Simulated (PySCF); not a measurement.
**NMR shielding calculation, with input and output: SiP$_{2}$H$_{5}$Cl**

System: SiP$_{2}$H$_{5}$Cl, SMILES P[SiH](P)Cl.
Method: GIAO PBE0/pcSseg-1 NMR shielding, non-relativistic, gas phase (PySCF 2.14.0).

Some settings of this run were made unusual or wrong on purpose. The geometry comes from this level: GFN2-xTB. Figures and captions count atoms from 1; the log counts them from 0 in places.

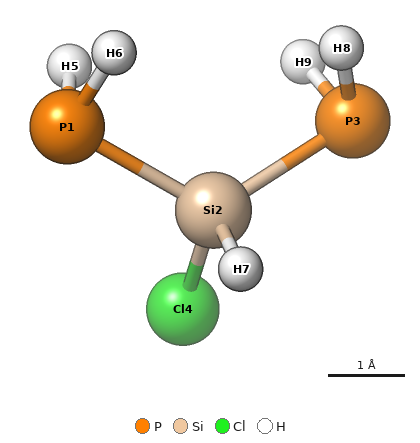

Fig. 1: The structure (ball-and-stick view, seen at a tilt; atoms are numbered from 1 in the order of the input). Bond lengths as drawn: Cl–Si 2.03 Å, H–P 1.39 Å, H–Si 1.47 Å and P–Si 2.27 Å.

What the run reported:

- outcome: converged
- total energy: −1434.861753 hartree
- HOMO: −7.29 eV
- LUMO: −0.44 eV
- dipole moment: 2.26 D
- isotropic shielding, P: 549.8 to 550.1 ppm
- isotropic shielding, Si: 329.6 ppm
- isotropic shielding, Cl: 980.1 ppm
- isotropic shielding, H: 25.8 to 30.3 ppm
- hardware: 1 CPU thread, shared host
- wall time: 9.4 s
- peak memory: 0.58 GiB

Some settings of this run were drawn to be unusual or wrong. It converged; results that depend on the unusual settings are not reference values.

The input:
```
{"job": {"kind": "nmr", "xc": "PBE0", "basis": "pcSseg-1", "pop": false, "scf": {"damp": 2.0, "max_cycle": 94}}, "charge": 0, "multiplicity": 1}
P     -1.830157     0.080672     0.717571
Si    -0.009023    -0.905305    -0.200211
P      1.884680     0.304091    -0.492906
Cl    -0.561498    -1.597304    -2.023881
H     -1.784376     1.211055    -0.085990
H     -1.115301     0.699389     1.731248
H      0.334587    -2.058239     0.638418
H      1.840919     0.878498     0.768068
H      1.253729     1.393137    -1.077498
```

The first line tells a small driver script what to run in PySCF; the rest is the geometry in Å.

Run as:
```bash
OMP_NUM_THREADS=1 python <driver script> task.json out
```

What the program printed:
```
damping 2.00 in the first 6 cycles
final grid: 74384 points
cycle   1  E = -1434.8404992082  dE =  1.610e-01  |g| = 2.652e-01  |ddm| = 2.698e+00
cycle   2  E = -1434.6718512060  dE =  1.686e-01  |g| = 7.853e-01  |ddm| = 7.072e-01
cycle   3  E = -1433.2062368638  dE =  1.466e+00  |g| = 2.258e+00  |ddm| = 2.176e+00
cycle   4  E = -1422.0967473373  dE =  1.111e+01  |g| = 5.782e+00  |ddm| = 9.732e+00
cycle   5  E = -1287.2118362215  dE =  1.349e+02  |g| = 1.279e+01  |ddm| = 1.307e+01
cycle   6  E = -1228.8290406838  dE =  5.838e+01  |g| = 2.454e+01  |ddm| = 4.085e+01
cycle   7  E = -1203.5499893156  dE =  2.528e+01  |g| = 2.484e+01  |ddm| = 4.864e+01
cycle   8  E = -1402.3831164743  dE = -1.988e+02  |g| = 6.678e+00  |ddm| = 3.631e+01
cycle   9  E = -1364.6684416621  dE =  3.771e+01  |g| = 1.008e+01  |ddm| = 2.207e+01
cycle  10  E = -1422.6717436506  dE = -5.800e+01  |g| = 4.925e+00  |ddm| = 2.269e+01
cycle  11  E = -1431.7789320219  dE = -9.107e+00  |g| = 2.182e+00  |ddm| = 1.738e+01
cycle  12  E = -1432.5704576236  dE = -7.915e-01  |g| = 2.240e+00  |ddm| = 1.044e+01
cycle  13  E = -1434.7692282081  dE = -2.199e+00  |g| = 5.001e-01  |ddm| = 7.012e+00
cycle  14  E = -1434.8190611065  dE = -4.983e-02  |g| = 3.412e-01  |ddm| = 1.383e+00
cycle  15  E = -1434.8599035350  dE = -4.084e-02  |g| = 6.281e-02  |ddm| = 5.803e-01
cycle  16  E = -1434.8616408732  dE = -1.737e-03  |g| = 1.695e-02  |ddm| = 1.382e-01
cycle  17  E = -1434.8617461461  dE = -1.053e-04  |g| = 4.362e-03  |ddm| = 3.771e-02
cycle  18  E = -1434.8617524113  dE = -6.265e-06  |g| = 7.648e-04  |ddm| = 7.746e-03
cycle  19  E = -1434.8617525758  dE = -1.645e-07  |g| = 3.462e-04  |ddm| = 1.646e-03
cycle  20  E = -1434.8617526156  dE = -3.979e-08  |g| = 4.688e-05  |ddm| = 6.330e-04
cycle  21  E = -1434.8617526162  dE = -6.380e-10  |g| = 8.799e-06  |ddm| = 7.995e-05
converged SCF energy = -1434.8617526162

GIAO shielding tensors (ppm)
atom      isotropic    diamagn.    paramagn.     s11        s22        s33       span
  0 P      550.072     967.126    -417.054    494.739    556.037    599.440    104.701
  1 Si     329.565     878.164    -548.600    267.669    338.714    382.310    114.640
  2 P      549.799     967.121    -417.323    494.460    555.792    599.145    104.685
  3 Cl     980.094    1148.208    -168.114    896.099   1015.801   1028.382    132.284
  4 H       29.984      30.807      -0.823     25.901     27.966     36.084     10.183
  5 H       30.336      31.005      -0.669     25.422     27.804     37.782     12.360
  6 H       25.846      28.301      -2.456     22.990     23.757     30.791      7.801
  7 H       30.329      30.999      -0.671     25.417     27.795     37.774     12.356
  8 H       29.980      30.804      -0.823     25.899     27.965     36.076     10.177
```

Hardware used: one thread of Arm Neoverse V1. The machine was shared with other jobs.
